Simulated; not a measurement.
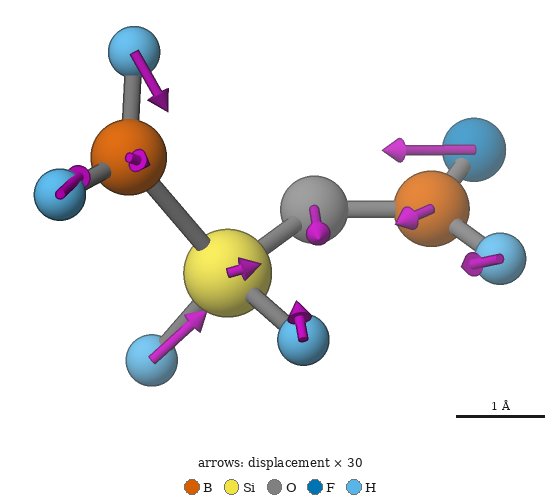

This is a relaxation of B2SiH5OF. The starting structure is drawn; purple arrows show the displacements, magnified 30 times. The two geometries are superimposed by the best rigid fit.

Style: ball-and-stick. Shown at a tilt.

The start comes from PBE-D4/def2-SVP.

Method: RKS PBE0-D4/def2-TZVP. (force threshold 0.005 eV/Å; at most 150 steps)

### Describe the change and its energy.

The energy falls by 1.17 kcal/mol in 6 accepted moves (7 points after the start). The largest force component goes from 0.63 to 0.0023 eV/Å. The line search rejected the trial step at point 4 of the run, counted from 0. The largest moves after the best rigid fit, 0.041 Å, are those of O and F atoms. By element the largest moves are F 0.041 Å, O 0.041 Å, H 0.036 Å, B 0.020 Å, Si 0.014 Å. Some distances before and after: O–Si 1.705 → 1.663 Å, B–H 1.220 → 1.199 Å, H–Si 1.512 → 1.493 Å, B–O 1.352 → 1.340 Å.

A run of the PBE0-D4/def2-TZVP relaxation behind this (10 atoms in its input) took 39 s (wall time) on 4 threads of Arm Neoverse N1. The command was `dft run in.yaml --threads 4 --pin off --events-out ev --progress --plain --max-ram 10444MiB`. The host was shared with other jobs. The program was a development build.
